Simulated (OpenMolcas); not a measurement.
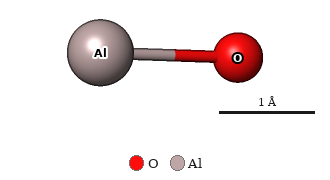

Figure 1. The structure (ball-and-stick view, seen at a tilt). Sticks mark near contacts. Bond lengths as drawn: Al–O 1.57 Å.

# Single-point calculation, with input and output: AlO (charge −1) (part 1 of 2)

- system: AlO (oxoaluminum), charge −1
- method: HF/cc-pV(T+d)Z, RHF, PCM solvent benzene (OpenMolcas 26.06)

The geometry is that of the parent species in another charge or spin state. The geometry comes from this level: GFN2-xTB.

## Log
```
--- Start Module: gateway ---

                                              &GATEWAY

                       available to each process: 1.9 GB of memory, 1 thread

 Basis Set     1 Label: O.CC-PVTPDZ
 Basis set is read from library:.
 basistype.tbl is not found

 Basis Set     2 Label: AL.CC-PVTPDZ
 Basis set is read from library:.
 basistype.tbl is not found

++    Symmetry information:
      ---------------------

                    Character Table for C1

                             E
                    a        1  x, y, xy, Rz, z, xz, Ry, yz, Rx, I
--

++    Basis set information:
      ----------------------

      Basis set label: O.CC-PVTPDZ.........

      Electronic valence basis set:
      ------------------
      Associated Effective Charge   8.000000 au
      Associated Actual Charge      8.000000 au
      Nuclear Model: Point charge

      Shell  nPrim  nBasis  Cartesian Spherical Contaminant
         s      10       4        X
         p       5       3        X
         d       2       2                 X
         f       1       1                 X

      Basis set label: AL.CC-PVTPDZ.........

      Electronic valence basis set:
      ------------------
      Associated Effective Charge  13.000000 au
      Associated Actual Charge     13.000000 au
      Nuclear Model: Point charge

      Shell  nPrim  nBasis  Cartesian Spherical Contaminant
         s      15       5        X
         p       9       4        X
         d       3       3                 X
         f       1       1                 X
--

++    Molecular structure info:
      -------------------------

                    ************************************************
                    **** Cartesian Coordinates / bohr, angstrom ****
                    ************************************************

     Center  Label                x              y              z                     x              y              z
        1      O1               0.000000       0.000000       0.000000              0.000000       0.000000       0.000000
        2      AL2              0.000000       0.000000       2.966965              0.000000       0.000000       1.570050
--

            Nuclear Potential Energy             35.05266072 au

--- Stop Module: gateway /rc=_RC_ALL_IS_WELL_ ---

--- Start Module: seward ---

                                              &SEWARD

                       available to each process: 1.9 GB of memory, 1 thread

               SEWARD will generate:
                  Multipole Moment integrals up to order  2
                  Kinetic Energy integrals
                  Nuclear Attraction integrals (point charge)
                  One-Electron Hamiltonian integrals
                  Velocity integrals
                  Reaction Field integrals (PCM)
                  Orbital angular momentum around (  0.0000   0.0000   1.8627 )
                  Velocity quadrupole around (  0.0000   0.0000   1.8627 )
                  Cholesky decomposed two-electron repulsion integrals
                   - CD Threshold:   1.00E-04

                   Integrals are discarded if absolute value <: 1.00E-40
                   Integral cutoff threshold is set to       <: 1.00E-40

            Nuclear Potential Energy             35.05266072 au

      Basis set specifications :
      Symmetry species         a
      Basis functions           69

--- Stop Module: seward /rc=_RC_ALL_IS_WELL_ ---

--- Start Module: scf ---

                                                &SCF

                       available to each process: 1.9 GB of memory, 1 thread

++    Input section:
      --------------

      Header of the integral files:

      Cartesian coordinates in angstrom:
      -----------------------------------------------------
      No.  Label        X            Y            Z
      -----------------------------------------------------
       1   O1         0.00000000   0.00000000   0.00000000
       2   AL2        0.00000000   0.00000000   1.57005000
      -----------------------------------------------------
      Nuclear repulsion energy =   35.05266072
--

++    Orbital specifications:
      -----------------------

      Symmetry species               1
                                     a
      Frozen orbitals                0
      Aufbau                        11
      Start temperature = 0.500
      End temperature   = 0.010
      Temperature Factor= 0.460
      Deleted orbitals               0
      Total number of orbitals      69
      Number of basis functions     69
--

      Molecular charge                          -1.000

      Polarizable Continuum Model (PCM) activated
      Solvent: benzene
      Version: Dielectric
      Average area for surface element on the cavity boundary: 0.4000 angstrom^2
      Minimum radius for added spheres: 0.2000 angstrom
      Calculation type: equilibrium

++    Optimization specifications:
      ----------------------------

      SCF Algorithm: LK-Cholesky
      LK screening threshold:                     4.50E-02
      Local-Exchange (LK) algorithm.
       - the density matrix is decomposed
      The actual AO density is used
      Number of density matrices in core                 5
      Maximum number of NDDO SCF iterations            400
      Maximum number of HF SCF iterations              400
      Threshold for SCF energy change             1.00E-09
      Threshold for density matrix                1.00E-04
      Threshold for Fock matrix                   1.50E-04
      Threshold for linear dependence             1.00E-09
      Threshold at which DIIS is turned on        1.50E-01
      Maximum depth in the DIIS procedure                5
      Maximum depth in the BFGS Hessian update          30
      Threshold at which QNR/C2DIIS is turned on  7.50E-02
      Threshold for Norm(delta) (QNR/C2DIIS)      1.00E-03
      All orbitals punched on: SCFORB
--

      Input vectors read from INPORB
      Orbital file label: *Guess orbitals

++ Convergence information
                                   SCF        iterations: Energy and convergence statistics

Iter     Tot. SCF        One-elec.       Two-elec.     Energy      Max Dij or  Max Fij      DNorm      TNorm      AccCon     Time
         Energy          Energy          Energy        Change      Delta Norm                                                in Sec.
   1  -315.105844717  -442.423460502   126.894720207   0.00E+00    1.56E-01*   1.39E+00*    7.49E+00   7.51E+01   None         0.
   2  -315.281812929  -441.020909808   125.316201300  -1.76E-01*   3.43E-02*   5.17E-02*    9.02E+00   7.47E+01   EDIIS        0.
   3  -316.336733934  -446.987413179   130.227783666  -1.05E+00*   2.65E-01*   1.14E-01*    6.50E+00   7.68E+01   EDIIS        0.
   4  -316.640229350  -442.815558331   125.752433402  -3.03E-01*   2.54E-01*   1.50E-01*    6.23E+00   7.49E+01   EDIIS        0.
   5  -316.792303858  -448.182207031   130.967007595  -1.52E-01*   1.99E-01*   1.34E-01*    6.61E+00   7.70E+01   EDIIS        0.
   6  -316.841393968  -444.044336199   126.780046653  -4.91E-02*   5.75E-02*   8.02E-02*    6.32E+00   7.53E+01   EDIIS        0.
   7  -316.886468502  -446.185978328   128.876614247  -4.51E-02*   4.07E-02*   2.62E-02*    6.43E+00   7.62E+01   EDIIS        0.
   8  -316.886963859  -445.421914689   128.112055251  -4.95E-04*   6.46E-03*   1.34E-02*    6.38E+00   7.59E+01   EDIIS        0.

       Fermi aufbau procedure completed!
      nOcc=   11

   9  -316.889185682  -445.814446940   128.502365679  -2.22E-03*   3.64E-03*   8.43E-04*    6.40E+00   7.60E+01   c2DIIS       0.
  10  -316.889203194  -445.791242964   128.479144191  -1.75E-05*   1.09E-03*   3.61E-04*    6.40E+00   7.60E+01   QNRc2DIIS    0.
  11  -316.889204990  -445.790530646   128.478430077  -1.80E-06*   9.76E-04    1.73E-04*    6.40E+00   7.60E+01   QNRc2DIIS    0.
  12  -316.889205464  -445.791865111   128.479764069  -4.73E-07*   5.97E-05    4.40E-05     6.40E+00   7.60E+01   QNRc2DIIS    0.
  13  -316.889205479  -445.791046148   128.478945090  -1.56E-08*   5.28E-05    1.20E-05     6.40E+00   7.60E+01   QNRc2DIIS    0.
  14  -316.889205482  -445.790966881   128.478865821  -2.27E-09*   5.70E-06    9.25E-07     6.40E+00   7.60E+01   QNRc2DIIS    0.
  15  -316.889205482  -445.790965720   128.478864660  -2.61E-11    4.63E-07    1.61E-07     6.40E+00   7.60E+01   QNRc2DIIS    0.

       Convergence after  15 Iterations
--

 *****************************************************************************************************************************
 *                                             SCF/KS-DFT Program, Final results                                             *
 *                                                       Final Results                                                       *
 *****************************************************************************************************************************

::    Total SCF energy                               -316.8892054815
      One-electron energy                            -445.7909657200
      Two-electron energy                             128.4788646600
      Nuclear repulsion energy                          0.4228955785
      Kinetic energy (interpolated)                   317.0343380561
      Virial theorem                                    0.9995422181
      Total spin, S(S+1)                                0.0000000000
      Total spin, S                                     0.0000000000
      Max non-diagonal density matrix element           0.0000004927
      Max non-diagonal Fock matrix element              0.0000000191

      All orbitals with orbital energies smaller than  E(LUMO)+0.5 are printed

++    Molecular orbitals:
      -------------------

      Title: SCF orbitals

      Molecular orbitals for symmetry species 1: a

          Orbital            1         2         3         4         5         6         7         8         9        10
          Energy          -58.2747  -20.3199   -4.6956   -3.0077   -3.0065   -3.0065   -1.0337   -0.3566   -0.2774   -0.2773
          Occ. No.          2.0000    2.0000    2.0000    2.0000    2.0000    2.0000    2.0000    2.0000    2.0000    2.0000

        1 O1     1s         0.0000    0.9993   -0.0003    0.0002   -0.0000   -0.0000   -0.0097   -0.0015   -0.0000   -0.0000
        2 O1     1s        -0.0000    0.0007   -0.0002    0.0007   -0.0000   -0.0000   -0.0081   -0.0050    0.0000   -0.0000
        3 O1     1s         0.0001   -0.0015    0.0025   -0.0158    0.0000    0.0000    0.8973   -0.1834   -0.0000   -0.0000
        4 O1     1s        -0.0000    0.0025    0.0022    0.0066   -0.0000   -0.0000   -0.0227   -0.0343    0.0000   -0.0000
        5 O1     2px       -0.0000    0.0000    0.0000   -0.0000   -0.0003    0.0003    0.0000   -0.0000   -0.0022    0.0022
        6 O1     2px       -0.0000   -0.0000    0.0000   -0.0000   -0.0012    0.0012   -0.0000    0.0001    0.5625   -0.5634
        7 O1     2px        0.0000    0.0000    0.0000    0.0000    0.0002   -0.0002   -0.0000    0.0000    0.0616   -0.0617
        8 O1     2py        0.0000   -0.0000   -0.0000    0.0000    0.0003    0.0003   -0.0000    0.0000   -0.0022   -0.0022
        9 O1     2py        0.0000    0.0000   -0.0000    0.0000    0.0012    0.0012    0.0000   -0.0001    0.5634    0.5625
       10 O1     2py       -0.0000   -0.0000   -0.0000   -0.0000   -0.0002   -0.0002    0.0000   -0.0000    0.0617    0.0616
       11 O1     2pz        0.0000   -0.0012    0.0007   -0.0008    0.0000    0.0000    0.0124   -0.0004   -0.0000   -0.0000
       12 O1     2pz       -0.0000    0.0016    0.0023   -0.0116    0.0000    0.0000    0.0827    0.7955    0.0000    0.0001
       13 O1     2pz        0.0000    0.0002    0.0006    0.0039   -0.0000   -0.0000   -0.0287    0.0807    0.0000    0.0000
       14 O1     3d2-       0.0000   -0.0000   -0.0000    0.0000   -0.0000   -0.0000   -0.0000   -0.0000   -0.0000   -0.0000
       15 O1     3d2-       0.0000    0.0000    0.0000   -0.0000    0.0000    0.0000    0.0000    0.0000   -0.0000   -0.0000
       16 O1     3d1-       0.0000    0.0000    0.0000    0.0000    0.0002    0.0002   -0.0000    0.0000    0.0023    0.0023
       17 O1     3d1-      -0.0000    0.0000   -0.0000   -0.0000    0.0005    0.0005    0.0000   -0.0000    0.0151    0.0151
       18 O1     3d0        0.0000    0.0001    0.0003   -0.0008    0.0000    0.0000    0.0019    0.0026    0.0000   -0.0000
       19 O1     3d0        0.0000    0.0001    0.0009   -0.0015    0.0000    0.0000    0.0142    0.0283    0.0000    0.0000
       20 O1     3d1+      -0.0000   -0.0000   -0.0000   -0.0000   -0.0002    0.0002    0.0000   -0.0000    0.0023   -0.0023
       21 O1     3d1+       0.0000   -0.0000    0.0000    0.0000   -0.0005    0.0005   -0.0000    0.0000    0.0151   -0.0151
       22 O1     3d2+       0.0000    0.0000    0.0000   -0.0000   -0.0000    0.0000    0.0000    0.0000    0.0000   -0.0000
       23 O1     3d2+      -0.0000   -0.0000   -0.0000    0.0000    0.0000   -0.0000   -0.0000   -0.0000   -0.0000    0.0000
       24 O1     4f3-      -0.0000    0.0000    0.0000   -0.0000   -0.0000    0.0000    0.0000    0.0000    0.0000   -0.0000
       25 O1     4f2-       0.0000    0.0000    0.0000   -0.0000    0.0000    0.0000    0.0000    0.0000    0.0000    0.0000
       26 O1     4f1-       0.0000   -0.0000   -0.0000    0.0000    0.0001    0.0001   -0.0000   -0.0000    0.0030    0.0030
       27 O1     4f0       -0.0000    0.0000    0.0004   -0.0004    0.0000    0.0000    0.0033    0.0051    0.0000    0.0000
       28 O1     4f1+      -0.0000    0.0000    0.0000   -0.0000   -0.0001    0.0001    0.0000    0.0000    0.0030   -0.0030
       29 O1     4f2+      -0.0000   -0.0000    0.0000   -0.0000    0.0000   -0.0000    0.0000    0.0000    0.0000   -0.0000
       30 O1     4f3+      -0.0000    0.0000    0.0000   -0.0000   -0.0000   -0.0000    0.0000    0.0000   -0.0000   -0.0000
       31 AL2    1s         1.0000   -0.0001   -0.0006   -0.0004   -0.0000   -0.0000   -0.0027   -0.0066   -0.0000   -0.0000
       32 AL2    1s         0.0001   -0.0005    0.9956   -0.0063   -0.0000   -0.0000   -0.0390   -0.0646   -0.0000   -0.0000
       33 AL2    1s        -0.0001    0.0001    0.0044    0.0032    0.0000    0.0000    0.0018   -0.0016    0.0000    0.0000
       34 AL2    1s         0.0001   -0.0009   -0.0067   -0.0058   -0.0000   -0.0000    0.1523    0.3982   -0.0000   -0.0001
       35 AL2    1s        -0.0000   -0.0000    0.0035    0.0026    0.0000    0.0000   -0.0385   -0.1415    0.0000    0.0001
       36 AL2    2px       -0.0000    0.0000   -0.0000   -0.0002   -0.7080    0.7034    0.0000   -0.0000   -0.0213    0.0213
       37 AL2    2px        0.0000   -0.0000   -0.0000   -0.0000   -0.0020    0.0020   -0.0000   -0.0000    0.0049   -0.0049
       38 AL2    2px       -0.0000    0.0000    0.0000   -0.0000    0.0005   -0.0005    0.0000    0.0001    0.1805   -0.1811
       39 AL2    2px        0.0000   -0.0000   -0.0000    0.0000   -0.0003    0.0003   -0.0000   -0.0000   -0.0226    0.0228
       40 AL2    2py        0.0000   -0.0000    0.0000    0.0002    0.7034    0.7080   -0.0000    0.0000   -0.0213   -0.0212
       41 AL2    2py       -0.0000    0.0000    0.0000    0.0000    0.0020    0.0020    0.0000    0.0000    0.0049    0.0048
       42 AL2    2py        0.0000   -0.0000   -0.0000    0.0000   -0.0005   -0.0005   -0.0000   -0.0001    0.1808    0.1807
       43 AL2    2py       -0.0000    0.0000    0.0000   -0.0000    0.0003    0.0003    0.0000    0.0000   -0.0227   -0.0228
       44 AL2    2pz        0.0000    0.0003    0.0045    1.0006   -0.0003   -0.0000    0.0602    0.0790    0.0000    0.0000
       45 AL2    2pz       -0.0000   -0.0001    0.0010   -0.0023    0.0000    0.0000   -0.0092   -0.0237   -0.0000   -0.0000
       46 AL2    2pz        0.0001    0.0009    0.0030    0.0028   -0.0000   -0.0000   -0.1760   -0.0840    0.0000    0.0000
       47 AL2    2pz       -0.0001   -0.0002   -0.0017   -0.0015    0.0000    0.0000    0.0904    0.1302   -0.0000   -0.0001
       48 AL2    3d2-      -0.0000    0.0000   -0.0000    0.0000   -0.0000   -0.0000    0.0000   -0.0000   -0.0000   -0.0000
       49 AL2    3d2-       0.0000   -0.0000   -0.0000    0.0000    0.0000    0.0000   -0.0000   -0.0000    0.0000    0.0000
       50 AL2    3d2-      -0.0000    0.0000    0.0000   -0.0000   -0.0000   -0.0000    0.0000   -0.0000   -0.0000   -0.0000
       51 AL2    3d1-      -0.0000    0.0000    0.0000    0.0000    0.0009    0.0009   -0.0000    0.0000   -0.0091   -0.0091
       52 AL2    3d1-       0.0000   -0.0000    0.0000    0.0000    0.0007    0.0007    0.0000    0.0000   -0.0316   -0.0315
       53 AL2    3d1-      -0.0000    0.0000   -0.0000   -0.0000    0.0000    0.0000    0.0000    0.0000   -0.0497   -0.0496
       54 AL2    3d0        0.0000    0.0000   -0.0014    0.0018   -0.0000   -0.0000    0.0104    0.0148    0.0000    0.0000
       55 AL2    3d0       -0.0000    0.0002   -0.0008    0.0002    0.0000    0.0000    0.0366    0.0361    0.0000    0.0000
       56 AL2    3d0        0.0000   -0.0003   -0.0002   -0.0007    0.0000    0.0000    0.0211   -0.0323    0.0000    0.0000
       57 AL2    3d1+       0.0000   -0.0000   -0.0000   -0.0000   -0.0009    0.0009    0.0000   -0.0000   -0.0091    0.0091
       58 AL2    3d1+      -0.0000    0.0000   -0.0000   -0.0000   -0.0007    0.0007   -0.0000   -0.0000   -0.0315    0.0316
       59 AL2    3d1+       0.0000   -0.0000    0.0000    0.0000   -0.0000    0.0000   -0.0000   -0.0000   -0.0497    0.0496
```

Timing: the OpenMolcas run behind this (2 atoms in its input) needed 2.4 s (wall time) on one thread of Intel Xeon 6975P-C (Granite Rapids). The command was `pymolcas mol.inp > mol.log`. The host was shared with other jobs.
